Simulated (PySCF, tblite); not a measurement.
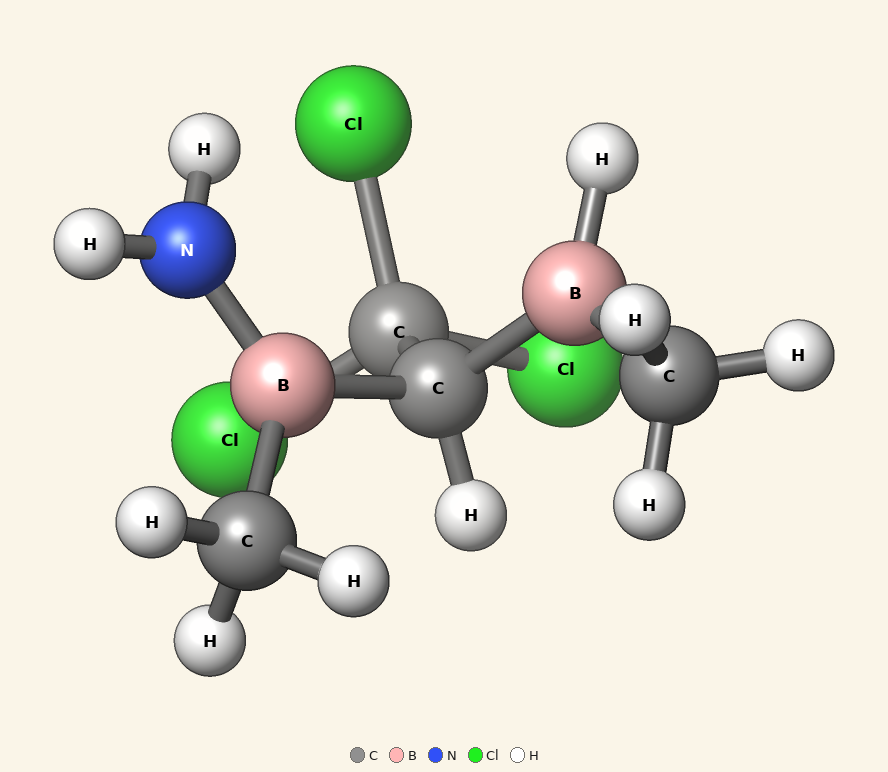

Every bond is drawn as one stick, whatever its order.

The geometry was computed by an optimisation with GFN2-xTB. A GFN2-xTB frequency run at this geometry shows a minimum.

What does the picture show?

It has 20 atoms: 4 carbon, 10 hydrogen, 2 boron, 3 chlorine and 1 nitrogen (C4H10B2Cl3N). As SMILES it reads `CB[C@@H](B(C)N)C(Cl)(Cl)Cl`. It has no ring. Among its groups: C–Cl bond, B–H bond. The point group is C1. Coordination: 4 C tetrahedral; 2 B trigonal planar; 1 N trigonal planar.

The parts below concern this one geometry. Atoms keep their numbers from picture to picture.

Electronic properties

A GFN2-xTB frequency run at this geometry shows a minimum. Method: PBE0/pcSseg-1, gas phase (PySCF 2.14.0).

Question: What is the HOMO energy (Kohn–Sham orbital)?

Answer: −8.34 eV.

Question: What is the dipole moment?

Answer: 3.00 D.

Question: Estimate the LUMO energy (Kohn–Sham orbital).

Answer: −1.30 eV.

Charges

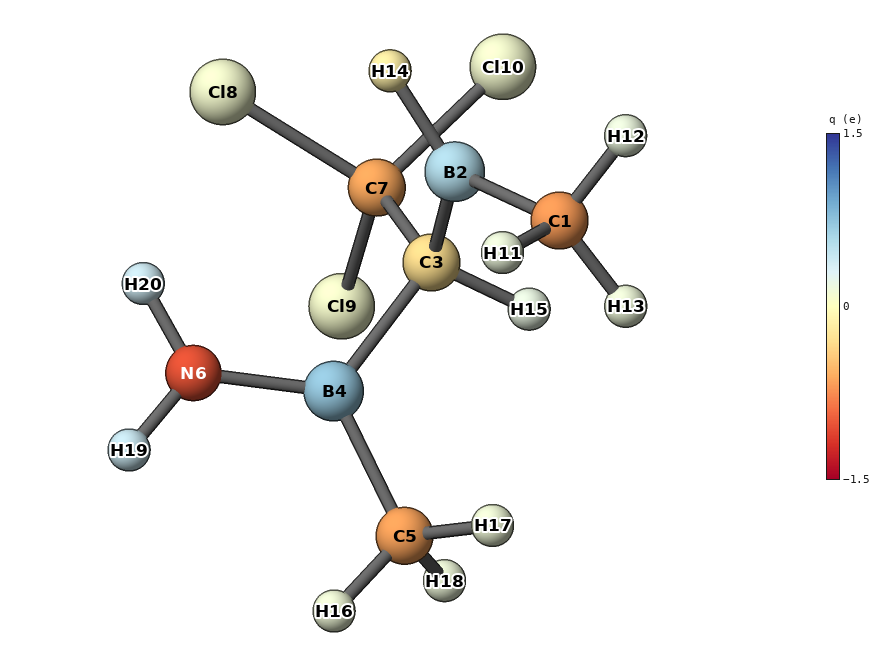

Atoms are coloured by their ESP-fitted charges. A GFN2-xTB frequency run at this geometry shows a minimum. Properties computed with PBE0/pcSseg-1, gas phase (PySCF 2.14.0).

List the ESP-fitted charges.

```
atom  value (e)
  C1      −0.68
  B2       0.54
  C3      −0.29
  B4       0.69
  C5      −0.64
  N6      −1.01
  C7      −0.62
 Cl8       0.09
 Cl9       0.08
Cl10       0.08
 H11       0.16
 H12       0.17
 H13       0.14
 H14      −0.14
 H15       0.19
 H16       0.14
 H17       0.13
 H18       0.14
 H19       0.42
 H20       0.40
```

NMR shielding

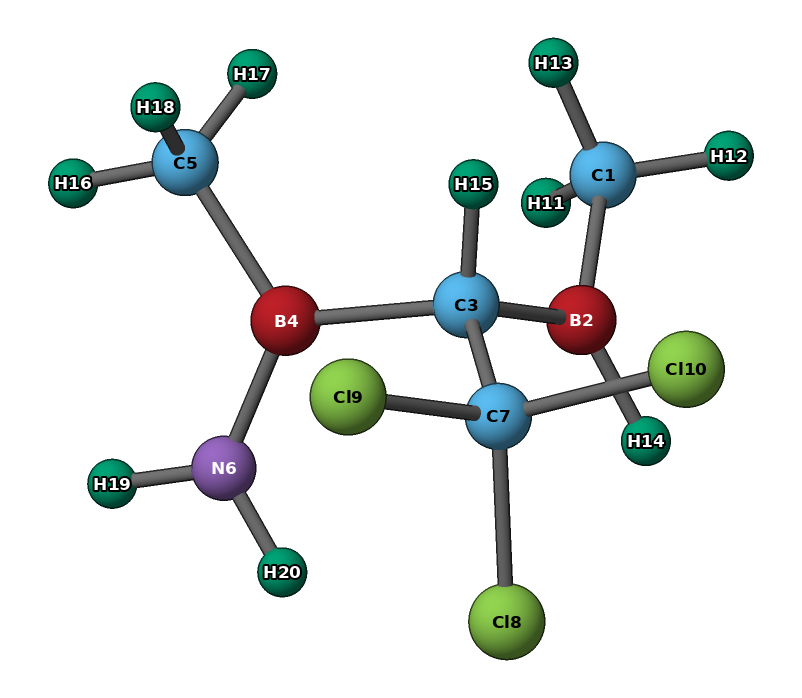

The questions are on isotropic NMR shieldings of the C atoms. A GFN2-xTB frequency run at this geometry shows a minimum. Level of theory: GIAO PBE0/pcSseg-1 NMR shielding, non-relativistic, gas phase (PySCF 2.14.0).

Question: Which C atom is the most shielded (lowest chemical shift)?

Answer: C5 (177.9 ppm).

Question: Which C atom is the least shielded (highest chemical shift)?

Answer: C7 (59.4 ppm).

Question: How wide is the range of C shifts?

Answer: 118.5 ppm.

Give the isotropic NMR shieldings of the C atoms atom by atom.

```csv
atom,σ (ppm)
C1,172.4
C3,107.8
C5,177.9
C7,59.4
```

The geometry is semi-empirical. Around B such bond lengths and angles can be off by a tenth of an ångström or more and by several degrees, and values that hang on the shape move with them.

Wall time with 20 atoms in the input: PBE0/pcSseg-1 NMR shielding in PySCF, 53 s, on one thread of Arm Neoverse V2. The hosts were shared with other jobs.
